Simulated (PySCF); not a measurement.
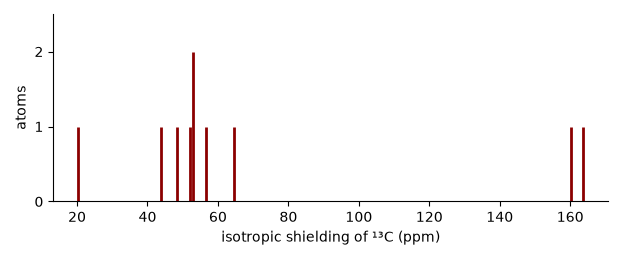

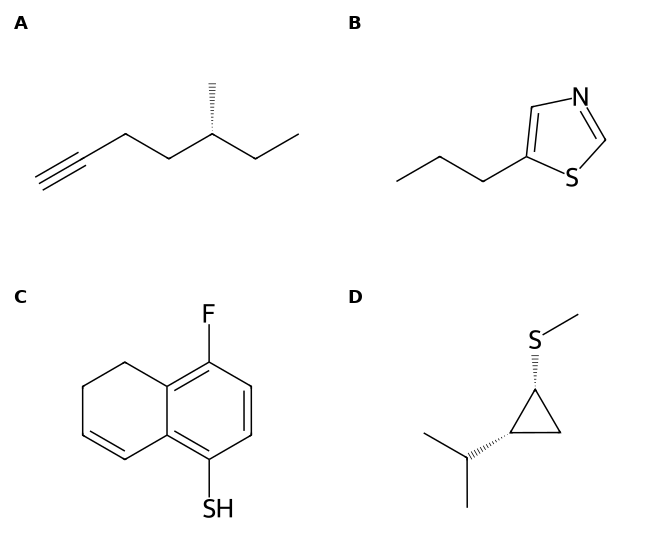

The sticks are computed shieldings of one of the molecules, for one fixed geometry (PBE0-D3(BJ)/def2-SVP) with near-equal lines merged to their mean. Low shielding means a high chemical shift. Method: GIAO PBE0/pcSseg-1 NMR shielding, non-relativistic, IEF-PCM chloroform (PySCF 2.14.0).

> Which molecule gives this pattern?

C, `Fc1ccc(S)c2c1CCC=C2`. Its 10 C atoms give lines at 20.4, 43.9, 48.4, 52.1, 53.0 (2 atoms), 56.6, 64.6, 160.3, 163.6 ppm.

Timing: 4 timed runs behind this (PBE0/pcSseg-1 NMR shielding; inputs of 17 to 22 atoms) took 74 s to 2.9 min of wall time each, on one thread (processor not recorded).
